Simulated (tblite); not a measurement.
# Geometry relaxation of C$_{4}$H$_{12}$B$_{4}$

C$_{4}$H$_{12}$B$_{4}$ (nido-2,3-C2B4H8 (Et for H, site c on C)), computed with GFN2-xTB geometry optimisation, gas phase (tblite 0.8.0).

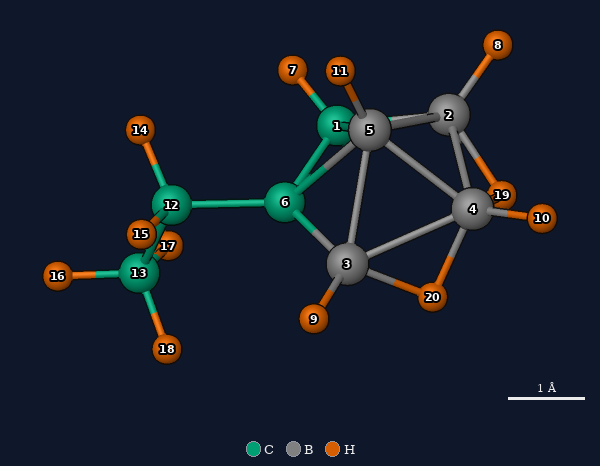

*The input geometry (ball-and-stick view, seen at a tilt; atoms are numbered from 1 in the order of the input).*

## Results in brief

| quantity | value |
| --- | --- |
| outcome | converged |
| total energy | −532.3529 eV |
| hardware | 1 CPU thread, shared host |
| peak memory | 0.17 GiB |

## Input
```
{"job": {"xc": "GFN2-xTB", "basis": "xTB", "kind": "relax"}, "charge": 0, "multiplicity": 1}
C     -0.809200    -0.374100     0.871200
B     -1.127100     0.851800     1.709000
B      0.750300     1.150400    -0.320000
B     -0.002000     2.114900     1.029700
B      0.620900     0.538500     1.378400
C      0.125300    -0.230100    -0.178300
H     -1.107400    -1.377500     1.141700
H     -1.710200     0.829500     2.733100
H      1.687800     1.388300    -0.979500
H      0.309500     3.149200     1.476800
H      1.444400     0.069800     2.050000
C      0.618000    -1.465100    -0.888800
C     -0.253200    -1.724800    -2.110400
H      0.589600    -2.337300    -0.236700
H      1.653300    -1.313400    -1.207400
H      0.091600    -2.610700    -2.639700
H     -1.283900    -1.875800    -1.823100
H     -0.207100    -0.882700    -2.799900
H     -1.327800     1.957600     1.088100
H     -0.068100     2.152000    -0.297300
```

The first line tells a small driver script what to run in tblite; the rest is the geometry in Å.

Run as:
```bash
OMP_NUM_THREADS=1 python <driver script> task.json out
```

## What the program printed
```
step      E/eV     max force
  0    -532.34316    0.374
  1    -532.34982    0.131
  2    -532.35121    0.075
  3    -532.35214    0.056
  4    -532.35245    0.039
  5    -532.35261    0.026
  6    -532.35272    0.027
  7    -532.35280    0.021
  8    -532.35284    0.011
  9    -532.35286    0.008
 10    -532.35288    0.007
 11    -532.35288    0.006
 12    -532.35289    0.005
 13    -532.35290    0.005
 14    -532.35290    0.004
 15    -532.35290    0.004
 16    -532.35291    0.004
 17    -532.35291    0.004
 18    -532.35291    0.003
 19    -532.35291    0.004
 20    -532.35292    0.003
```

## Trajectory as extended XYZ (Å, eV, eV/Å), 12 frames, from step=0 to step=20
```
20
Properties=species:S:1:pos:R:3:forces:R:3 step=0 energy=-532.34316
C    -0.8092   -0.3741    0.8712   -0.2640   0.2190   0.1500
B    -1.1271    0.8518    1.7090    0.0430  -0.1010   0.1970
B     0.7503    1.1504   -0.3200   -0.1110  -0.0690   0.0630
B    -0.0020    2.1149    1.0297    0.0390  -0.2030   0.0790
B     0.6209    0.5385    1.3784   -0.1360   0.1560  -0.2050
C     0.1253   -0.2301   -0.1783    0.2620   0.0430  -0.0720
H    -1.1074   -1.3775    1.1417   -0.0170  -0.1230   0.0450
H    -1.7102    0.8295    2.7331    0.0430  -0.0080  -0.1380
H     1.6878    1.3883   -0.9795    0.0280   0.0060  -0.0200
H     0.3095    3.1492    1.4768    0.0320   0.0860   0.0060
H     1.4444    0.0698    2.0500    0.0980  -0.0520   0.1040
C     0.6180   -1.4651   -0.8888    0.1490   0.2410   0.0040
C    -0.2532   -1.7248   -2.1104    0.1870  -0.0350  -0.2990
H     0.5896   -2.3373   -0.2367   -0.0170  -0.1030   0.1110
H     1.6533   -1.3134   -1.2074   -0.0330  -0.0450  -0.0140
H     0.0916   -2.6107   -2.6397   -0.0200  -0.0410  -0.0220
H    -1.2839   -1.8758   -1.8231   -0.2360  -0.0310   0.0840
H    -0.2071   -0.8827   -2.7999   -0.0050   0.0120   0.0420
H    -1.3278    1.9576    1.0881   -0.0420   0.0240  -0.0700
H    -0.0681    2.1520   -0.2973    0.0020   0.0240  -0.0430
20
Properties=species:S:1:pos:R:3:forces:R:3 step=1 energy=-532.34982
C    -0.8130   -0.3710    0.8734   -0.0890   0.0320  -0.0480
B    -1.1265    0.8504    1.7118    0.0240  -0.0110   0.1280
B     0.7487    1.1494   -0.3191   -0.0180   0.0310  -0.0250
B    -0.0015    2.1120    1.0309    0.0220  -0.0660   0.0840
B     0.6190    0.5407    1.3755    0.0140   0.0260  -0.0640
C     0.1290   -0.2294   -0.1794    0.0160   0.0290   0.1190
H    -1.1076   -1.3793    1.1423    0.0030  -0.0240   0.0250
H    -1.7096    0.8294    2.7311    0.0030  -0.0080  -0.0550
H     1.6882    1.3884   -0.9798   -0.0110  -0.0010   0.0120
H     0.3100    3.1504    1.4769    0.0160   0.0180  -0.0170
H     1.4458    0.0690    2.0514   -0.0010   0.0080   0.0210
C     0.6202   -1.4617   -0.8887    0.0390   0.0080   0.0110
C    -0.2505   -1.7253   -2.1147   -0.0300  -0.0170  -0.0400
H     0.5894   -2.3387   -0.2351   -0.0090   0.0120   0.0270
H     1.6529   -1.3140   -1.2076    0.0510  -0.0250  -0.0300
H     0.0913   -2.6113   -2.6400    0.0130  -0.0880  -0.0590
H    -1.2873   -1.8762   -1.8219   -0.0240  -0.0040   0.0140
H    -0.2071   -0.8826   -2.7993    0.0020   0.0530  -0.0210
H    -1.3285    1.9580    1.0871   -0.0210   0.0100  -0.0520
H    -0.0680    2.1524   -0.2979    0.0010   0.0150  -0.0310
20
Properties=species:S:1:pos:R:3:forces:R:3 step=3 energy=-532.35214
C    -0.8181   -0.3695    0.8723   -0.0110  -0.0180  -0.0160
B    -1.1246    0.8497    1.7167    0.0380   0.0110  -0.0200
B     0.7475    1.1512   -0.3201   -0.0250   0.0410  -0.0140
B    -0.0004    2.1092    1.0351    0.0040   0.0160   0.0450
B     0.6200    0.5419    1.3728    0.0420  -0.0220   0.0120
C     0.1306   -0.2286   -0.1750   -0.0130  -0.0080   0.0240
H    -1.1075   -1.3802    1.1435   -0.0050   0.0150   0.0090
H    -1.7101    0.8289    2.7293   -0.0390  -0.0070   0.0400
H     1.6879    1.3884   -0.9793   -0.0020   0.0010   0.0050
H     0.3108    3.1512    1.4760    0.0090  -0.0090  -0.0140
H     1.4456    0.0695    2.0524   -0.0220   0.0170  -0.0040
C     0.6217   -1.4608   -0.8883   -0.0090  -0.0170  -0.0110
C    -0.2510   -1.7262   -2.1170    0.0010  -0.0070   0.0130
H     0.5890   -2.3382   -0.2337    0.0010   0.0280   0.0030
H     1.6552   -1.3153   -1.2090    0.0140  -0.0190  -0.0100
H     0.0915   -2.6150   -2.6426   -0.0150  -0.0040  -0.0160
H    -1.2887   -1.8765   -1.8212    0.0280   0.0000  -0.0110
H    -0.2071   -0.8803   -2.8000   -0.0030  -0.0030   0.0010
H    -1.3294    1.9582    1.0846    0.0040  -0.0140  -0.0190
H    -0.0680    2.1531   -0.2995    0.0030   0.0000  -0.0170
20
Properties=species:S:1:pos:R:3:forces:R:3 step=5 energy=-532.35261
C    -0.8200   -0.3696    0.8716    0.0240   0.0020   0.0070
B    -1.1226    0.8499    1.7177   -0.0020   0.0020   0.0030
B     0.7457    1.1533   -0.3209   -0.0190   0.0070  -0.0020
B     0.0001    2.1088    1.0383    0.0010   0.0000   0.0080
B     0.6217    0.5415    1.3722   -0.0030  -0.0030  -0.0020
C     0.1309   -0.2286   -0.1732   -0.0010   0.0020  -0.0260
H    -1.1079   -1.3799    1.1443   -0.0150   0.0040   0.0060
H    -1.7118    0.8284    2.7302   -0.0120  -0.0030   0.0050
H     1.6877    1.3884   -0.9790   -0.0050   0.0020   0.0050
H     0.3115    3.1512    1.4753    0.0110   0.0070   0.0010
H     1.4449    0.0702    2.0528    0.0060  -0.0010   0.0120
C     0.6220   -1.4609   -0.8887    0.0010   0.0040  -0.0050
C    -0.2508   -1.7268   -2.1174    0.0130   0.0010   0.0030
H     0.5889   -2.3368   -0.2330    0.0020   0.0100   0.0050
H     1.6562   -1.3166   -1.2098   -0.0080  -0.0130   0.0000
H     0.0908   -2.6160   -2.6440   -0.0150   0.0150  -0.0030
H    -1.2880   -1.8766   -1.8214    0.0140  -0.0020  -0.0070
H    -0.2072   -0.8800   -2.8001   -0.0010  -0.0150   0.0060
H    -1.3295    1.9576    1.0830    0.0100  -0.0160  -0.0060
H    -0.0678    2.1532   -0.3008   -0.0010  -0.0030  -0.0100
20
Properties=species:S:1:pos:R:3:forces:R:3 step=7 energy=-532.35280
C    -0.8193   -0.3697    0.8717    0.0150   0.0080   0.0120
B    -1.1220    0.8501    1.7183   -0.0140  -0.0090   0.0120
B     0.7440    1.1546   -0.3214    0.0000  -0.0070  -0.0030
B     0.0005    2.1086    1.0401    0.0040  -0.0060  -0.0050
B     0.6223    0.5411    1.3719   -0.0100   0.0030   0.0010
C     0.1307   -0.2283   -0.1740   -0.0030   0.0090  -0.0110
H    -1.1089   -1.3794    1.1449   -0.0070   0.0050   0.0010
H    -1.7133    0.8280    2.7308    0.0030  -0.0020  -0.0160
H     1.6871    1.3886   -0.9784   -0.0080   0.0040   0.0050
H     0.3126    3.1516    1.4750    0.0080   0.0060   0.0040
H     1.4449    0.0705    2.0537    0.0090  -0.0030   0.0060
C     0.6221   -1.4608   -0.8891    0.0040   0.0060   0.0040
C    -0.2500   -1.7270   -2.1173    0.0000   0.0000  -0.0040
H     0.5890   -2.3356   -0.2324   -0.0010   0.0000   0.0080
H     1.6563   -1.3180   -1.2102    0.0020  -0.0040  -0.0010
H     0.0897   -2.6157   -2.6449    0.0010  -0.0010  -0.0060
H    -1.2868   -1.8768   -1.8219   -0.0070  -0.0030   0.0040
H    -0.2073   -0.8807   -2.7998    0.0030   0.0020  -0.0050
H    -1.3288    1.9563    1.0820    0.0070  -0.0080  -0.0010
H    -0.0679    2.1531   -0.3020   -0.0060   0.0000  -0.0040
20
Properties=species:S:1:pos:R:3:forces:R:3 step=9 energy=-532.35286
C    -0.8182   -0.3694    0.8724   -0.0010   0.0000   0.0030
B    -1.1223    0.8499    1.7188   -0.0020  -0.0010  -0.0030
B     0.7432    1.1549   -0.3218    0.0020  -0.0010  -0.0010
B     0.0008    2.1085    1.0405    0.0050   0.0010  -0.0030
B     0.6222    0.5409    1.3721    0.0000   0.0000   0.0080
C     0.1305   -0.2279   -0.1748   -0.0020   0.0000   0.0060
H    -1.1097   -1.3788    1.1453    0.0010   0.0040   0.0000
H    -1.7139    0.8277    2.7305   -0.0030  -0.0020  -0.0040
H     1.6866    1.3890   -0.9780   -0.0020   0.0060  -0.0010
H     0.3134    3.1520    1.4751    0.0030  -0.0030   0.0000
H     1.4453    0.0705    2.0542    0.0020   0.0010  -0.0030
C     0.6223   -1.4606   -0.8891   -0.0010  -0.0020   0.0010
C    -0.2498   -1.7270   -2.1173   -0.0050  -0.0010  -0.0030
H     0.5890   -2.3351   -0.2318   -0.0020   0.0010   0.0050
H     1.6564   -1.3187   -1.2103    0.0040   0.0010   0.0000
H     0.0892   -2.6155   -2.6456    0.0050  -0.0040  -0.0040
H    -1.2866   -1.8770   -1.8220   -0.0060  -0.0010   0.0030
H    -0.2071   -0.8810   -2.8000    0.0030   0.0050  -0.0050
H    -1.3282    1.9553    1.0815    0.0040  -0.0030   0.0010
H    -0.0682    2.1531   -0.3026   -0.0060   0.0000   0.0000
20
Properties=species:S:1:pos:R:3:forces:R:3 step=10 energy=-532.35288
C    -0.8180   -0.3694    0.8726   -0.0030  -0.0010  -0.0010
B    -1.1225    0.8498    1.7189    0.0010   0.0030  -0.0050
B     0.7432    1.1549   -0.3219    0.0000   0.0010   0.0010
B     0.0010    2.1085    1.0405    0.0040   0.0010  -0.0020
B     0.6221    0.5409    1.3723    0.0010   0.0000   0.0060
C     0.1304   -0.2278   -0.1749    0.0010  -0.0030   0.0060
H    -1.1098   -1.3786    1.1453    0.0020   0.0010   0.0000
H    -1.7140    0.8276    2.7303   -0.0050  -0.0020   0.0010
H     1.6864    1.3892   -0.9780    0.0000   0.0050  -0.0030
H     0.3136    3.1520    1.4751    0.0020  -0.0040   0.0000
H     1.4455    0.0705    2.0542    0.0010   0.0010  -0.0040
C     0.6223   -1.4606   -0.8891   -0.0020  -0.0030  -0.0010
C    -0.2498   -1.7271   -2.1175   -0.0030  -0.0010  -0.0020
H     0.5889   -2.3349   -0.2316   -0.0020   0.0020   0.0030
H     1.6565   -1.3189   -1.2103    0.0010   0.0010   0.0010
H     0.0893   -2.6156   -2.6458    0.0030  -0.0010  -0.0020
H    -1.2867   -1.8771   -1.8219   -0.0020  -0.0010   0.0010
H    -0.2070   -0.8809   -2.8001    0.0020   0.0020  -0.0020
H    -1.3280    1.9550    1.0815    0.0030  -0.0020   0.0010
H    -0.0684    2.1531   -0.3027   -0.0040   0.0000   0.0010
20
Properties=species:S:1:pos:R:3:forces:R:3 step=12 energy=-532.35289
C    -0.8179   -0.3693    0.8728   -0.0020   0.0000  -0.0040
B    -1.1226    0.8498    1.7188    0.0020   0.0030  -0.0010
B     0.7431    1.1549   -0.3219    0.0000   0.0010   0.0020
B     0.0015    2.1084    1.0404    0.0020  -0.0010  -0.0010
B     0.6220    0.5410    1.3727    0.0000   0.0010   0.0000
C     0.1304   -0.2279   -0.1746    0.0040  -0.0020   0.0000
H    -1.1098   -1.3784    1.1454    0.0010  -0.0030   0.0020
H    -1.7145    0.8274    2.7300   -0.0050  -0.0010   0.0000
H     1.6862    1.3897   -0.9780   -0.0010   0.0040  -0.0020
H     0.3140    3.1518    1.4752    0.0020  -0.0020   0.0000
H     1.4457    0.0706    2.0541    0.0020   0.0000  -0.0010
C     0.6222   -1.4606   -0.8891   -0.0010  -0.0010  -0.0010
C    -0.2500   -1.7272   -2.1177    0.0020   0.0000   0.0010
H     0.5887   -2.3347   -0.2311   -0.0020   0.0010   0.0000
H     1.6566   -1.3190   -1.2103   -0.0040   0.0000   0.0020
H     0.0895   -2.6157   -2.6461    0.0000   0.0030   0.0020
H    -1.2869   -1.8772   -1.8218    0.0030   0.0000  -0.0030
H    -0.2068   -0.8807   -2.8004   -0.0010  -0.0030   0.0020
H    -1.3276    1.9547    1.0814    0.0010   0.0010   0.0010
H    -0.0689    2.1531   -0.3028   -0.0020  -0.0010   0.0020
20
Properties=species:S:1:pos:R:3:forces:R:3 step=14 energy=-532.35290
C    -0.8180   -0.3693    0.8727    0.0000   0.0010   0.0000
B    -1.1226    0.8500    1.7187    0.0000  -0.0020   0.0020
B     0.7430    1.1550   -0.3218    0.0010   0.0000   0.0000
B     0.0019    2.1084    1.0403    0.0000  -0.0010   0.0000
B     0.6220    0.5411    1.3730    0.0000  -0.0010  -0.0040
C     0.1307   -0.2280   -0.1745    0.0000   0.0020  -0.0020
H    -1.1098   -1.3784    1.1456    0.0010  -0.0010   0.0000
H    -1.7151    0.8272    2.7298   -0.0010   0.0000  -0.0030
H     1.6860    1.3903   -0.9782   -0.0020   0.0020  -0.0010
H     0.3144    3.1516    1.4752    0.0030   0.0010   0.0000
H     1.4461    0.0707    2.0539    0.0020   0.0000   0.0000
C     0.6221   -1.4607   -0.8892    0.0000   0.0020   0.0030
C    -0.2501   -1.7272   -2.1178    0.0030   0.0010   0.0020
H     0.5884   -2.3345   -0.2309   -0.0020  -0.0020  -0.0010
H     1.6565   -1.3191   -1.2101   -0.0020  -0.0010   0.0010
H     0.0897   -2.6156   -2.6462    0.0000   0.0010   0.0010
H    -1.2869   -1.8773   -1.8219    0.0020   0.0000  -0.0030
H    -0.2067   -0.8808   -2.8004   -0.0010  -0.0020   0.0020
H    -1.3273    1.9545    1.0814   -0.0010   0.0030   0.0010
H    -0.0694    2.1530   -0.3027   -0.0010  -0.0020   0.0010
20
Properties=species:S:1:pos:R:3:forces:R:3 step=16 energy=-532.35291
C    -0.8181   -0.3693    0.8726    0.0010   0.0000   0.0020
B    -1.1226    0.8500    1.7188    0.0000  -0.0030   0.0000
B     0.7431    1.1551   -0.3218    0.0000   0.0000  -0.0010
B     0.0022    2.1083    1.0402   -0.0020   0.0000   0.0020
B     0.6221    0.5410    1.3730    0.0020  -0.0020  -0.0020
C     0.1308   -0.2279   -0.1744   -0.0030   0.0020   0.0000
H    -1.1097   -1.3785    1.1457    0.0010   0.0020  -0.0020
H    -1.7157    0.8271    2.7295    0.0000   0.0010  -0.0020
H     1.6857    1.3909   -0.9784   -0.0010   0.0010  -0.0010
H     0.3149    3.1514    1.4751    0.0020   0.0010   0.0000
H     1.4464    0.0707    2.0538    0.0000   0.0000  -0.0010
C     0.6219   -1.4607   -0.8890    0.0000   0.0000   0.0020
C    -0.2499   -1.7272   -2.1176    0.0000   0.0000   0.0000
H     0.5881   -2.3344   -0.2307   -0.0010  -0.0030   0.0000
H     1.6563   -1.3192   -1.2099    0.0020  -0.0010   0.0000
H     0.0898   -2.6155   -2.6462    0.0020  -0.0020   0.0010
H    -1.2868   -1.8774   -1.8222   -0.0010  -0.0010  -0.0010
H    -0.2068   -0.8810   -2.8003    0.0000   0.0020   0.0000
H    -1.3271    1.9546    1.0815   -0.0010   0.0020   0.0010
H    -0.0698    2.1528   -0.3026    0.0000  -0.0010   0.0010
20
Properties=species:S:1:pos:R:3:forces:R:3 step=18 energy=-532.35291
C    -0.8180   -0.3692    0.8726    0.0010   0.0000   0.0010
B    -1.1226    0.8498    1.7188    0.0000   0.0020  -0.0010
B     0.7431    1.1552   -0.3218   -0.0020   0.0010  -0.0010
B     0.0022    2.1082    1.0403   -0.0020   0.0010   0.0020
B     0.6223    0.5408    1.3728    0.0010   0.0000   0.0000
C     0.1308   -0.2278   -0.1744   -0.0010  -0.0010   0.0000
H    -1.1095   -1.3784    1.1457    0.0000   0.0010  -0.0020
H    -1.7162    0.8271    2.7291   -0.0010   0.0000   0.0010
H     1.6854    1.3915   -0.9786    0.0000   0.0000  -0.0010
H     0.3155    3.1513    1.4751    0.0010   0.0000   0.0000
H     1.4467    0.0708    2.0536   -0.0010   0.0000  -0.0010
C     0.6219   -1.4607   -0.8888    0.0000  -0.0020  -0.0020
C    -0.2498   -1.7272   -2.1175   -0.0020   0.0000  -0.0020
H     0.5877   -2.3346   -0.2307   -0.0010   0.0000   0.0000
H     1.6562   -1.3194   -1.2098    0.0020  -0.0010   0.0010
H     0.0900   -2.6155   -2.6461    0.0020  -0.0010   0.0010
H    -1.2868   -1.8776   -1.8225   -0.0010  -0.0010   0.0010
H    -0.2068   -0.8810   -2.8002    0.0010   0.0030   0.0000
H    -1.3270    1.9548    1.0817    0.0000   0.0010   0.0020
H    -0.0701    2.1525   -0.3024    0.0000   0.0000   0.0000
20
Properties=species:S:1:pos:R:3:forces:R:3 step=20 energy=-532.35292
C    -0.8179   -0.3692    0.8727    0.0000   0.0000  -0.0010
B    -1.1227    0.8498    1.7188    0.0000   0.0020   0.0000
B     0.7430    1.1553   -0.3219   -0.0020   0.0000  -0.0010
B     0.0021    2.1082    1.0405    0.0000   0.0000   0.0010
B     0.6224    0.5407    1.3727   -0.0010   0.0020   0.0010
C     0.1307   -0.2277   -0.1745    0.0020  -0.0020  -0.0010
H    -1.1094   -1.3784    1.1456    0.0000  -0.0010   0.0000
H    -1.7166    0.8271    2.7289    0.0000   0.0000   0.0020
H     1.6852    1.3919   -0.9788   -0.0010  -0.0010   0.0000
H     0.3159    3.1512    1.4751    0.0000   0.0000   0.0000
H     1.4469    0.0708    2.0534    0.0000  -0.0010  -0.0010
C     0.6218   -1.4608   -0.8887    0.0000  -0.0010  -0.0020
C    -0.2498   -1.7272   -2.1176    0.0000   0.0000  -0.0010
H     0.5874   -2.3348   -0.2306    0.0000   0.0010   0.0000
H     1.6563   -1.3196   -1.2095   -0.0010  -0.0010   0.0020
H     0.0902   -2.6155   -2.6460    0.0010   0.0010   0.0000
H    -1.2868   -1.8777   -1.8226    0.0010   0.0000   0.0000
H    -0.2067   -0.8808   -2.8002    0.0010   0.0000   0.0010
H    -1.3270    1.9551    1.0820    0.0000   0.0010   0.0020
H    -0.0703    2.1524   -0.3023    0.0000   0.0010   0.0000
```

The GFN2-xTB geometry optimisation behind this (20 atoms in its input) took 0.15 s on one thread of Arm Neoverse V1. The machine was shared with other jobs, which can slow a run.
